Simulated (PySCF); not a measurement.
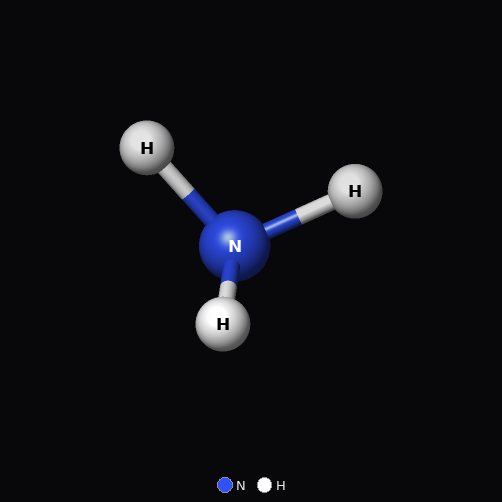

Computed geometry: PBE0-D4/def2-TZVP optimisation. No frequency run is at hand to confirm it as a minimum. Properties computed with RHF-CCSD(T), frozen core/def2-TZVPP, density fitting (PySCF 2.14.0).

What does the calculation give?

The species is NH₃.
- T1 diagnostic: 0.006

Run time: the CCSD(T)/def2-TZVPP run behind this (4 atoms in its input) took 5.4 s of wall time on 4 threads of Arm Neoverse V1. The host was shared, so the time is rough.
